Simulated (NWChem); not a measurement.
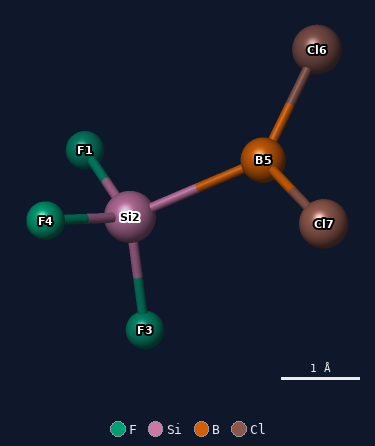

**Figure 1.** The structure (ball-and-stick view, seen at a tilt; atoms are numbered from 1 in the order of the input). Bond lengths as drawn: B–Cl 1.73 Å, B–Si 2.01 Å and F–Si 1.58 Å.

BSiCl$_{2}$F$_{3}$: energy and gradient calculation

The run: energy and gradient calculation of BSiCl$_{2}$F$_{3}$. Method and program: PBE/cc-pVDZ, RKS (NWChem 7.3.0).

The geometry comes from this level: PBE0-D4/def2-TZVP.

### Input
```
start bcl2f3si
memory stack 880 mb heap 220 mb global 1100 mb

geometry units atomic noautosym nocenter noautoz
  F     -0.21542878    -2.06244709     3.31968188
  Si     0.34978831    -1.54674083     0.43973927
  F     -1.26819520    -3.48238730    -1.15122116
  F      3.22803017    -2.17016148    -0.03382610
  B     -0.44011721     2.02710921    -0.57598852
  Cl    -1.60059803     4.17742857     1.60192084
  Cl     0.06236096     2.92907549    -3.68666670
end

basis spherical bse
  * library cc-pVDZ
end

dft
  xc xpbe96 cpbe96
  grid fine
  convergence energy 1e-08
  maxiter 100
  mulliken
  noprint "final vectors analysis"
end

task dft gradient
```

Command:
```bash
nwchem bcl2f3si.nw > bcl2f3si.out
```

### Log
```
Northwest Computational Chemistry Package (NWChem) 7.3.0
             --------------------------------------------------------

           Job information
           ---------------

    nwchem branch   = 7.3.0
    use scalapack   = T
    input           = bcl2f3si.nw
    prefix          = bcl2f3si.
    data base       = ./bcl2f3si.db
    status          = startup
    nproc           =        1

           Memory information
           ------------------

    heap     =     28835834 doubles =      220.0 Mbytes
    stack    =    115343359 doubles =      880.0 Mbytes
    global   =    144179200 doubles =     1100.0 Mbytes (distinct from heap & stack)
    total    =    288358393 doubles =     2200.0 Mbytes
    verify   = yes
    hardfail = no

           Directory information
           ---------------------

  0 permanent = .
  0 scratch   = .

                                NWChem Input Module
                                -------------------

                             Geometry "geometry" -> ""
                             -------------------------

 Output coordinates in a.u. (scale by  1.000000000 to convert to a.u.)

  No.       Tag          Charge          X              Y              Z
 ---- ---------------- ---------- -------------- -------------- --------------
    1 F                    9.0000    -0.21542878    -2.06244709     3.31968188
    2 Si                  14.0000     0.34978831    -1.54674083     0.43973927
    3 F                    9.0000    -1.26819520    -3.48238730    -1.15122116
    4 F                    9.0000     3.22803017    -2.17016148    -0.03382610
    5 B                    5.0000    -0.44011721     2.02710921    -0.57598852
    6 Cl                  17.0000    -1.60059803     4.17742857     1.60192084
    7 Cl                  17.0000     0.06236096     2.92907549    -3.68666670

      Atomic Mass
      -----------

      F                 18.998400
      Si                27.976930
      B                 11.009310
      Cl                34.968850

 Effective nuclear repulsion energy (a.u.)     522.2389354814

            Nuclear Dipole moment (a.u.)
            ----------------------------
        X                 Y               Z
 ---------------- ---------------- ----------------
    -7.7539241900    39.8567806200   -12.9525608600

            XYZ format geometry
            -------------------
     7
 geometry
 F                    -0.11400001    -1.09140008     1.75670012
 Si                    0.18510002    -0.81850006     0.23270002
 F                    -0.67110005    -1.84280013    -0.60920005
 F                     1.70820013    -1.14840008    -0.01790000
 B                    -0.23290001     1.07270008    -0.30480002
 Cl                   -0.84700006     2.21060016     0.84770006
 Cl                    0.03300000     1.55000011    -1.95090014

 ==============================================================================
                                internuclear distances
 ------------------------------------------------------------------------------
       center one      |      center two      | atomic units |       a.u.
 ------------------------------------------------------------------------------
    2 Si               |   1 F                |     2.97985  |     2.97985
    3 F                |   2 Si               |     2.98257  |     2.98257
    4 F                |   2 Si               |     2.98282  |     2.98282
    5 B                |   2 Si               |     3.79843  |     3.79843
    6 Cl               |   5 B                |     3.27321  |     3.27321
    7 Cl               |   5 B                |     3.27755  |     3.27755
 ------------------------------------------------------------------------------
                         number of included internuclear distances:          6
 ==============================================================================

 ==============================================================================
                                 internuclear angles
 ------------------------------------------------------------------------------
        center 1       |       center 2       |       center 3       |  degrees
 ------------------------------------------------------------------------------
    1 F                |   2 Si               |   3 F                |   107.48
    1 F                |   2 Si               |   4 F                |   107.48
    1 F                |   2 Si               |   5 B                |   112.45
    3 F                |   2 Si               |   4 F                |   107.65
    3 F                |   2 Si               |   5 B                |   110.80
    4 F                |   2 Si               |   5 B                |   110.78
    2 Si               |   5 B                |   6 Cl               |   120.92
    2 Si               |   5 B                |   7 Cl               |   118.74
    6 Cl               |   5 B                |   7 Cl               |   120.34
 ------------------------------------------------------------------------------
                            number of included internuclear angles:          9
 ==============================================================================

 Summary of "ao basis" -> "" (spherical)
 ------------------------------------------------------------------------------
       Tag                 Description            Shells   Functions and Types
 ---------------- ------------------------------  ------  ---------------------
 *                          cc-pVDZ                   on all atoms

  pbe96 is a nonlocal functional; adding pw91lda local functional.

                                 NWChem DFT Module
                                 -----------------

                      Basis "ao basis" -> "ao basis" (spherical)
                      -----
  [basis functions not shown]

 Summary of "ao basis" -> "ao basis" (spherical)
 ------------------------------------------------------------------------------
       Tag                 Description            Shells   Functions and Types
 ---------------- ------------------------------  ------  ---------------------
 F                          cc-pVDZ                  6       14   3s2p1d
 Si                         cc-pVDZ                  8       18   4s3p1d
 B                          cc-pVDZ                  6       14   3s2p1d
 Cl                         cc-pVDZ                  8       18   4s3p1d

 Summary of "ao basis" -> "ao basis" (spherical)
 ------------------------------------------------------------------------------
       Tag                 Description            Shells   Functions and Types
 ---------------- ------------------------------  ------  ---------------------
 F                          cc-pVDZ                  6       14   3s2p1d
 Si                         cc-pVDZ                  8       18   4s3p1d
 B                          cc-pVDZ                  6       14   3s2p1d
 Cl                         cc-pVDZ                  8       18   4s3p1d

  Caching 1-el integrals
  itol2e modified to match energy
  convergence criterion.
  tol_rho modified to match energy
  convergence criterion.

            General Information
            -------------------
          SCF calculation type: DFT
          Wavefunction type:  closed shell.
          No. of atoms     :     7
          No. of electrons :    80
           Alpha electrons :    40
            Beta electrons :    40
          Charge           :     0
          Spin multiplicity:     1
          Use of symmetry is: off; symmetry adaption is: off
          Maximum number of iterations: 100
          AO basis - number of functions:   110
                     number of shells:    48
          Convergence on energy requested:  1.00D-08
          Convergence on density requested:  1.00D-05
          Convergence on gradient requested:  5.00D-04

              XC Information
              --------------
          PerdewBurkeErnzerhof Exchange Functional  1.000
            Perdew 1991 LDA Correlation Functional  1.000 local
           PerdewBurkeErnz. Correlation Functional  1.000 non-local

             Grid Information
             ----------------
          Grid used for XC integration:  fine
          Radial quadrature: Mura-Knowles
          Angular quadrature: Lebedev.
          Tag              B.-S. Rad. Rad. Pts. Rad. Cut. Ang. Pts.
          ---              ---------- --------- --------- ---------
          F                   0.50       70          11.0       590
          Si                  1.10      123          10.0       770
          B                   0.85       70           9.0       590
          Cl                  1.00      123          11.0       770
          Grid pruning is: on
          Number of quadrature shells:   649
          Spatial weights used:  Erf1

          Convergence Information
          -----------------------
          Convergence aids based upon iterative change in
          total energy or number of iterations.
          Levelshifting, if invoked, occurs when the
          HOMO/LUMO gap drops below (HL_TOL):  1.00D-02
          DIIS, if invoked, will attempt to extrapolate
          using up to (NFOCK): 10 stored Fock matrices.

                    Damping( 0%)  Levelshifting(0.5)       DIIS
                  --------------- ------------------- ---------------
          dE  on:    start            ASAP                start
          dE off:    2 iters        100 iters           100 iters

      Screening Tolerance Information
      -------------------------------
          Density screening/tol_rho:  1.00D-11
          AO Gaussian exp screening on grid/accAOfunc:  18
          CD Gaussian exp screening on grid/accCDfunc:  20
          XC Gaussian exp screening on grid/accXCfunc:  20
          Schwarz screening/accCoul:  1.00D-09

      Superposition of Atomic Density Guess
      -------------------------------------

 Sum of atomic energies:       -1530.46990614

      Non-variational initial energy
      ------------------------------

 Total energy =   -1532.125992
 1-e energy   =   -3162.257871
 2-e energy   =    1107.892943
 HOMO         =      -0.338261
 LUMO         =      -0.020388

   Time after variat. SCF:      2.9

     ---------------------------------------------
      Total Density - Mulliken Population Analysis
     ---------------------------------------------

    Atom       Charge   Shell Charges
 -----------   ------   -------------------------------------------------------
    1 F    9     9.53   2.00  0.91  1.00  3.51  2.11  0.00
    2 Si  14    12.31   2.00  2.01  0.67  0.17  6.01  0.82  0.24  0.38
    3 F    9     9.53   2.00  0.91  1.00  3.51  2.12  0.00
    4 F    9     9.53   2.00  0.91  1.00  3.51  2.12  0.00
    5 B    5     4.65   2.00  0.65  0.48  1.04  0.33  0.15
    6 Cl  17    17.22   2.00  2.01  0.95  0.93  6.00  3.12  2.19  0.02
    7 Cl  17    17.23   2.00  2.01  0.95  0.93  6.00  3.12  2.19  0.02
   Time prior to 1st pass:      2.9

 Grid_pts file          = ./bcl2f3si.gridpts.0
 Record size in doubles =  12289        No. of grid_pts per rec  =   3070
 Max. records in memory =    180        Max. recs in file   = *********

           Memory utilization after 1st SCF pass:
           Heap Space remaining (MW):        0.00                  96
          Stack Space remaining (MW):      115.34           115342580

   convergence    iter        energy       DeltaE   RMS-Dens  Diis-err    time
 ---------------- ----- ----------------- --------- --------- ---------  ------
 d= 0,ls=0.0,diis     1  -1533.4969179740 -2.06D+03  2.05D-02  1.68D+00    10.1
 d= 0,ls=0.0,diis     2  -1532.9160023516  5.81D-01  1.27D-02  7.35D+00    17.0
 d= 0,ls=0.0,diis     3  -1533.6839537581 -7.68D-01  1.99D-03  4.16D-02    23.8
 d= 0,ls=0.0,diis     4  -1533.6865160965 -2.56D-03  9.41D-04  1.86D-02    31.0
 d= 0,ls=0.0,diis     5  -1533.6886615930 -2.15D-03  3.17D-04  2.70D-03    38.4
  Resetting Diis
 d= 0,ls=0.0,diis     6  -1533.6889579609 -2.96D-04  3.38D-05  2.45D-05    45.7
 d= 0,ls=0.0,diis     7  -1533.6889601269 -2.17D-06  3.98D-05  7.92D-06    52.9
 d= 0,ls=0.0,diis     8  -1533.6889576294  2.50D-06  2.67D-05  3.35D-05    60.1
 d= 0,ls=0.0,diis     9  -1533.6889609133 -3.28D-06  1.16D-06  4.06D-08    67.4
 d= 0,ls=0.0,diis    10  -1533.6889609174 -4.11D-09  3.65D-07  4.30D-09    74.6

         Total DFT energy =    -1533.688960917370
      One electron energy =    -3163.819849022301
           Coulomb energy =     1220.122957309303
    Exchange-Corr. energy =     -112.231004685742
 Nuclear repulsion energy =      522.238935481369

 Numeric. integr. density =       80.000000737870

     Total iterative time =     71.7s

     ---------------------------------------------
      Total Density - Mulliken Population Analysis
     ---------------------------------------------

    Atom       Charge   Shell Charges
 -----------   ------   -------------------------------------------------------
    1 F    9     9.23   2.01  0.89  1.00  3.34  1.98  0.00
    2 Si  14    13.14   2.00  2.03  0.79 -0.01  6.02  1.28  0.35  0.69
    3 F    9     9.23   2.01  0.89  1.00  3.34  1.98  0.00
    4 F    9     9.23   2.01  0.89  1.00  3.34  1.98  0.00
    5 B    5     5.19   2.01  0.64  0.42  1.55  0.39  0.17
    6 Cl  17    16.99   2.00  2.04  0.97  0.89  6.01  3.08  1.98  0.03
    7 Cl  17    16.99   2.00  2.04  0.97  0.89  6.01  3.08  1.98  0.03

     -------------------------------------------
      Total Density - Lowdin Population Analysis
     -------------------------------------------

    Atom       Charge   Shell Charges
 -----------   ------   -------------------------------------------------------
    1 F    9     9.05   1.92  0.92  0.85  3.20  2.15  0.00
    2 Si  14    13.80   2.00  1.78  0.66  0.37  5.90  1.25  0.71  1.13
    3 F    9     9.05   1.92  0.93  0.85  3.20  2.15  0.00
    4 F    9     9.05   1.92  0.93  0.85  3.20  2.15  0.00
    5 B    5     5.71   1.90  0.57  0.42  1.42  0.92  0.48
    6 Cl  17    16.67   2.00  1.78  1.03  0.84  5.97  2.91  2.12  0.03
    7 Cl  17    16.67   2.00  1.78  1.03  0.84  5.97  2.91  2.12  0.03

 center of mass
 --------------
 x =  -0.09467768 y =   0.48805527 z =  -0.15902448

 moments of inertia (a.u.)
 ------------------
        2188.034499399233         285.465172905351          81.028735503083
         285.465172905351        1127.645088306579         215.125973222822
          81.028735503083         215.125973222822        1706.780191729494

     Multipole analysis of the density
     ---------------------------------

     L   x y z        total         alpha         beta         nuclear
     -   - - -        -----         -----         ----         -------
     0   0 0 0     -0.000000    -40.000000    -40.000000     80.000000

     1   1 0 0     -0.138034      3.807945      3.807945     -7.753924
     1   0 1 0      0.599757    -19.628512    -19.628512     39.856781
     1   0 0 1     -0.149741      6.401410      6.401410    -12.952561

     2   2 0 0    -42.650657    -98.812458    -98.812458    154.974259
     2   1 1 0      0.126075     71.013431     71.013431   -141.900787
     2   1 0 1     -0.017418     19.168957     19.168957    -38.355332
     2   0 2 0    -43.197602   -364.783314   -364.783314    686.369026
     2   0 1 1      0.194230     55.122642     55.122642   -110.051054
     2   0 0 2    -42.780245   -216.473588   -216.473588    390.166931

            General Information
            -------------------
          SCF calculation type: DFT
          Wavefunction type:  closed shell.
          No. of atoms     :     7
          No. of electrons :    80
           Alpha electrons :    40
            Beta electrons :    40
          Charge           :     0
          Spin multiplicity:     1
          Use of symmetry is: off; symmetry adaption is: off
          Maximum number of iterations: 100
          AO basis - number of functions:   110
                     number of shells:    48
          Convergence on energy requested:  1.00D-08
          Convergence on density requested:  1.00D-05
          Convergence on gradient requested:  5.00D-04

              XC Information
              --------------
          PerdewBurkeErnzerhof Exchange Functional  1.000
            Perdew 1991 LDA Correlation Functional  1.000 local
           PerdewBurkeErnz. Correlation Functional  1.000 non-local

             Grid Information
             ----------------
          Grid used for XC integration:  fine
          Radial quadrature: Mura-Knowles
          Angular quadrature: Lebedev.
          Tag              B.-S. Rad. Rad. Pts. Rad. Cut. Ang. Pts.
          ---              ---------- --------- --------- ---------
          F                   0.50       70          11.0       590
          Si                  1.10      123          10.0       770
          B                   0.85       70           9.0       590
          Cl                  1.00      123          11.0       770
          Grid pruning is: on
          Number of quadrature shells:   649
          Spatial weights used:  Erf1

          Convergence Information
          -----------------------
          Convergence aids based upon iterative change in
          total energy or number of iterations.
          Levelshifting, if invoked, occurs when the
          HOMO/LUMO gap drops below (HL_TOL):  1.00D-02
          DIIS, if invoked, will attempt to extrapolate
          using up to (NFOCK): 10 stored Fock matrices.

                    Damping( 0%)  Levelshifting(0.5)       DIIS
                  --------------- ------------------- ---------------
          dE  on:    start            ASAP                start
          dE off:    2 iters        100 iters           100 iters

      Screening Tolerance Information
      -------------------------------
          Density screening/tol_rho:  1.00D-11
          AO Gaussian exp screening on grid/accAOfunc:  18
          CD Gaussian exp screening on grid/accCDfunc:  20
          XC Gaussian exp screening on grid/accXCfunc:  20
          Schwarz screening/accCoul:  1.00D-09

                            NWChem DFT Gradient Module
                            --------------------------

  charge          =   0.00
  wavefunction    = closed shell

                         DFT ENERGY GRADIENTS

    atom               coordinates                        gradient
                 x          y          z           x          y          z
   1 F      -0.215429  -2.062447   3.319682    0.009595   0.008882  -0.049040
   2 Si      0.349788  -1.546741   0.439739    0.011264  -0.049700   0.012704
   3 F      -1.268195  -3.482387  -1.151221    0.027220   0.032958   0.027095
   4 F       3.228030  -2.170161  -0.033826   -0.048665   0.010762   0.008194
   5 B      -0.440117   2.027109  -0.575989   -0.002066   0.009281  -0.002570
   6 Cl     -1.600598   4.177429   1.601921    0.004480  -0.008410  -0.008280
   7 Cl      0.062361   2.929075  -3.686667   -0.001828  -0.003772   0.011898

                 ----------------------------------------
                 |  Time  |  1-e(secs)   |  2-e(secs)   |
                 ----------------------------------------
                 |  CPU   |       0.01   |      28.24   |
                 ----------------------------------------
                 |  WALL  |       0.01   |      28.24   |
                 ----------------------------------------

 Task  times  cpu:      105.0s     wall:      105.0s
 Total times  cpu:      105.1s     wall:      105.1s
```

### Summary

| quantity | value |
| --- | --- |
| outcome | converged |
| total energy | −1533.688961 hartree |
| basis functions | 110 |
| largest force | 2.701 eV/Å |
| dipole moment | 1.61 D |
| hardware | 1 thread of Intel Xeon (Sapphire Rapids), 16 GiB of memory available, shared host |
| wall time | 1.8 min |
| peak memory | 0.12 GiB |
